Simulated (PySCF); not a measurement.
# Cu: atomic calculation

System: Cu, configuration 1s2 2s2 2p6 3s2 3p6 3d10 4s1, multiplicity 2.
Method: unrestricted wB97X, aug-cc-pVDZ-DK, spin-free X2C-1e, Gaussian nucleus (PySCF).

### Input
```python
from pyscf import gto, scf, dft, mp, cc
import basis_set_exchange as bse
mol = gto.M(atom="Cu 0 0 0", charge=0, spin=1, symmetry="D2h",
            basis=gto.basis.parse(bse.get_basis("aug-cc-pVDZ-DK", elements=["Cu"], fmt="nwchem")),
            nucmod="G")
mf = dft.UKS(mol, xc="WB97X").sfx2c1e()
mf.irrep_nelec = {'Ag': (6, 5), 'B1g': (1, 1), 'B2g': (1, 1), 'B3g': (1, 1), 'B1u': (2, 2), 'B2u': (2, 2), 'B3u': (2, 2)}
mf.kernel()
```

The script is an equivalent of what the driver set up; the driver started from orbitals of its own, so the log can be shorter than this script's would be, and it computed the properties (radii, ⟨L²⟩, response) afterwards. It held the occupations shell by shell, which the script's counts by irreducible representation don't always enforce.

### Log (extracts)
```
damping factor = 0
level_shift factor = 0
DIIS = <class 'pyscf.scf.diis.CDIIS'>
diis_start_cycle = 1
diis_space = 10
diis_damp = 0
SCF conv_tol = 1e-09
SCF conv_tol_grad = None
number electrons alpha = 15  beta = 14
XC functionals = WB97X
    J.-D. Chai and M. Head-Gordon.,  J. Chem. Phys. 128, 084106 (2008)
cycle= 1 E= -1654.80546186553  delta_E= -0.011  |g|= 0.261  |ddm|= 0.321
cycle= 2 E= -1654.77541065686  delta_E= 0.0301  |g|= 0.519  |ddm|= 0.375
cycle= 3 E= -1654.81696711798  delta_E= -0.0416  |g|= 0.0111  |ddm|= 0.253
cycle= 4 E= -1654.81716359912  delta_E= -0.000196  |g|= 0.00676  |ddm|= 0.0869
cycle= 5 E= -1654.81719099686  delta_E= -2.74e-05  |g|= 0.000833  |ddm|= 0.0329
cycle= 6 E= -1654.81719187118  delta_E= -8.74e-07  |g|= 0.000224  |ddm|= 0.00385
cycle= 7 E= -1654.81719188858  delta_E= -1.74e-08  |g|= 1.82e-05  |ddm|= 0.000808
cycle= 8 E= -1654.81719188904  delta_E= -4.65e-10  |g|= 6.55e-06  |ddm|= 8.71e-05
converged SCF energy = -1654.81719188904  <S^2> = 0.75014162  2S+1 = 2.0001416
```

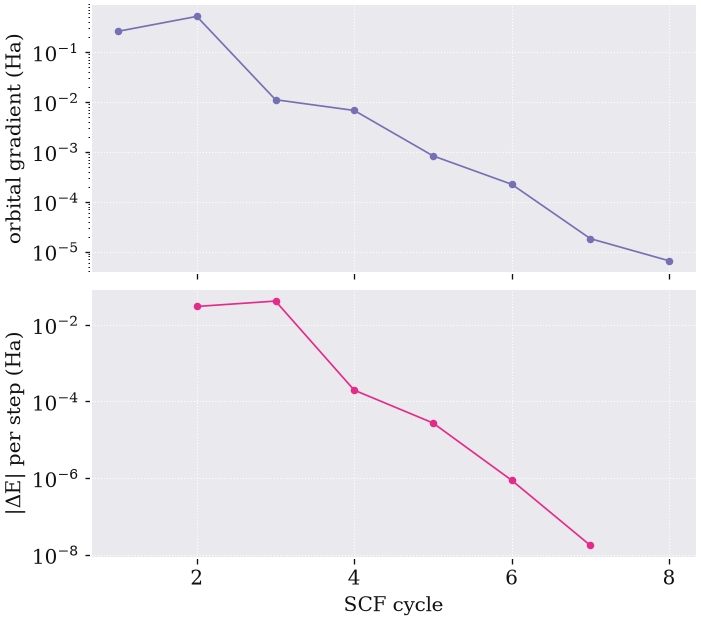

Convergence: orbital gradient and change of the energy from step to step (the smallest changes aren't drawn) against the SCF cycle. The residual falls almost steadily, with no more than small rises or pauses. It goes from 0.26 to 6.5×10⁻⁶ in 8 steps.

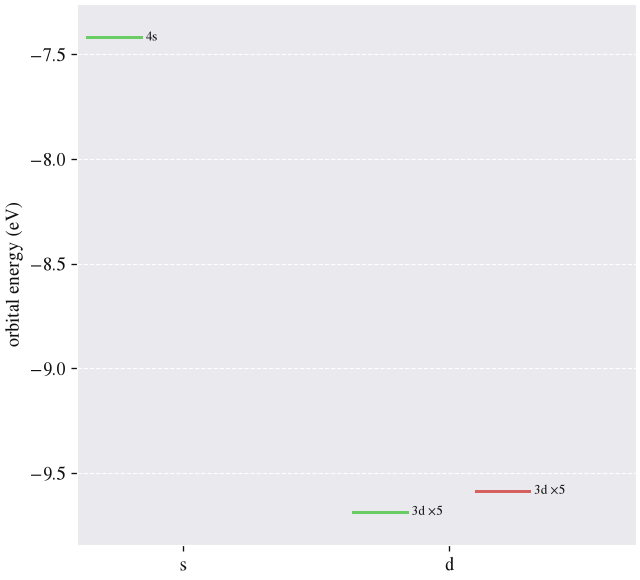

Orbital energies of the mean field, from the top down to −9.69 eV, by angular momentum, α spin at the left of each column and β at the right; ×n counts the orbitals under one label. The highest filled orbital is 4s α at −7.42 eV, the lowest empty one s β at −1.22 eV.

### Summary

- outcome: converged
- total energy: −1654.8172 hartree
- ⟨S²⟩: 0.750
- SCF iterations: 8
- hardware: 1 CPU thread, shared host
- CPU time: 3.2 s (integrals apart)
